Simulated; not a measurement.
# BiAs (model cell, started as zinc blende), mode at q = (0.25, -0.5, -0.25) of 23.0i cm⁻¹, pattern of space group no. 121: energy from the parent against largest atomic shift, fitted and tested on a withheld row

System: BiAs (model cell, started as zinc blende), mode at q = (0.25, -0.5, -0.25) of 23.0i cm⁻¹, pattern of space group no. 121, 4 Bi and 4 As in the cell. Cell as run: a = 6.598, b = 6.598, c = 8.081 Å, angles 65.9, 65.9, 90.0°, 8 atoms. From the study “BiAs (model cell, started as zinc blende): a soft mode frozen in”.

Method: DFT PBEsol, scalar-relativistic, plane waves, PAW. Settings shared by all rows: cutoff 420 eV, Methfessel-Paxton occupations, smearing width 0.15 eV. Each path keeps the symmetry of its pattern, so a lower phase may lie along a pattern not tried. Spin-orbit coupling is left out, which can matter for the heavy elements here. A phonon run warned that its eigensolver left some bands unconverged in a pass. The starting cell was built on a prototype and not taken from a measurement, so the phase need not exist.

The table, with one value held back:

| largest atomic shift (Å) | energy from the parent (meV/atom) |
| --- | --- |
| 0 | 0.00 |
| 0.04 | -0.07 |
| 0.08 | -0.28 |
| 0.14 | -0.78 |
| 0.22 | -1.02 |
| 0.32 | ? |
| 0.45 | 11.68 |

What energy from the parent should the row at largest atomic shift = 0.32 Å hold? Fit a suitable law to the other rows.

**Law.** Measured from the parent, where it is zero, the energy is expanded in even powers of the amplitude, as for a mode whose two signs are alike. In symbols, E = c2 u² + c4 u⁴ + c6 u⁶, with energy from the parent in meV/atom.

**Fit.** Least squares on 5 rows gives c2 = -51.8577, c4 = 664.643 and c6 = -610.967.

| largest atomic shift (Å) | computed | fit | computed − fit |
| --- | --- | --- | --- |
| 0.04 | -0.07 | -0.081 | 0.011 |
| 0.08 | -0.28 | -0.305 | 0.025 |
| 0.14 | -0.78 | -0.766 | -0.014 |
| 0.22 | -1.02 | -1.022 | 0.002 |
| 0.45 | 11.68 | 11.680 | 0.000 |

The quadratic term is negative, so the parent is unstable along this mode; the fit's minimum lies at u = 0.203 Å, 1.05 meV/atom down.

**Prediction.** At largest atomic shift = 0.32 Å the law predicts 1.003 meV/atom. The computed value is 1.31 meV/atom, 0.307 above the prediction. The row lies between fitted rows, so this is an interpolation. The miss is 22 times the rms residual of the fit, 0.014.

So the prediction fails: the law follows the fitted rows but not this one.

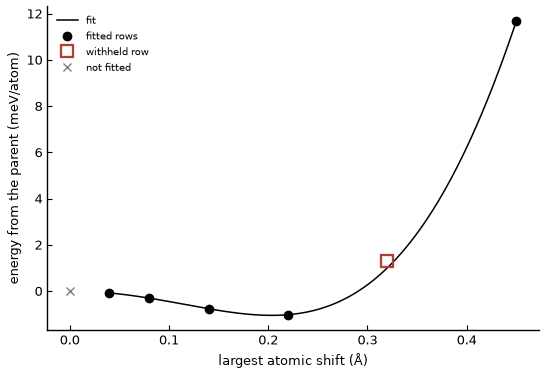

The rows, the fitted law and the withheld row.

Wall times in the study that this comes from, which may hold more runs than are used here (PBEsol, BiAs, cutoff 420 eV), all on 4 threads of Arm Neoverse V1, shared host:

| run | atoms | k-mesh | q-mesh | runs | wall time |
| --- | --- | --- | --- | --- | --- |
| SCF | 2 | 6×6×6 | – | 1 | 0.88 s |
| cell relaxation | 2 | 10×10×10 | – | 1 | 8.6 s |
| cell relaxation | 2 | 12×12×12 | – | 1 | 12 s |
| DFPT phonons | 2 | 12×12×12 | – | 1 | 22 s |
| DFPT phonons | 2 | 12×12×12 | 4×4×4 | 1 | 9.9 min |
| SCF | 8 | 8×8×4 | – | 25 | 18 s to 2.6 min each |
| cell relaxation | 8 | 8×8×4 | – | 1 | 20 min |
| cell relaxation | 8 | 9×9×4 | – | 1 | 36 s |
| SCF | 8 | 6×6×6 | – | 7 | 12 to 13 s each |

[Hosts, paths, dates, database ids (printed as entryN), source tags and the programs' standing remarks are cut or masked in the printed files.]
